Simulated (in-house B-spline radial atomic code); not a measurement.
The moscovium ion Mc⁺ in the configuration [Ne] 3s1 3p6 3d10 4s2 4p6 4d10 4f14 5s2 5p6 5d10 5f14 6s2 6p6 6d10 7s2 7p3 (open shells shared over both j by 2j + 1). Level of theory: Dirac-Hartree-Fock, average of configuration, Fermi nucleus, basis-set limit. Computed with an in-house B-spline radial code.

```
Z = 115
electrons = 114.0
configuration = 1s2 2s2 2p6 3s1 3p6 3d10 4s2 4p6 4d10 4f14 5s2 5p6 5d10 5f14 6s2 6p6 6d10 7s2 7p3
hamiltonian = dirac
method = hf
spin_polarised = False
nucleus = fermi
rms_radius = 6.103572572549927
mass_number = 290
atomic_mass = 290.196235
speed_of_light = 137.035999084
```

Wanted: the electron density ρ(r) on a logarithmic scale.

The density falls from 3.0×10⁷ electrons/bohr³ at the inner end (r = 0.00017 bohr) to 0.001 at r = 4.54 bohr, a common measure of the size of an atom or ion. The highest occupied orbital, 7p3/2 (⟨r⟩ = 3.05 bohr, −13.8 eV), is also the most diffuse and sets the fall-off far out: over the last part drawn ln ρ falls by 1.8 per bohr, against 2√(−2ε) = 2.0 for the pure exponential. The steps in the slope mark the shells; the radial density has its minima at 0.013, 0.052, 0.14 and 0.39 bohr.

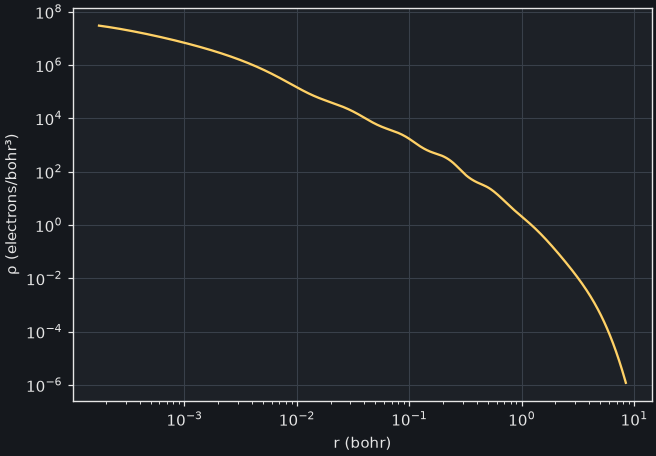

The calculation behind this took 3.1 s (wall time) on one thread (processor not recorded).
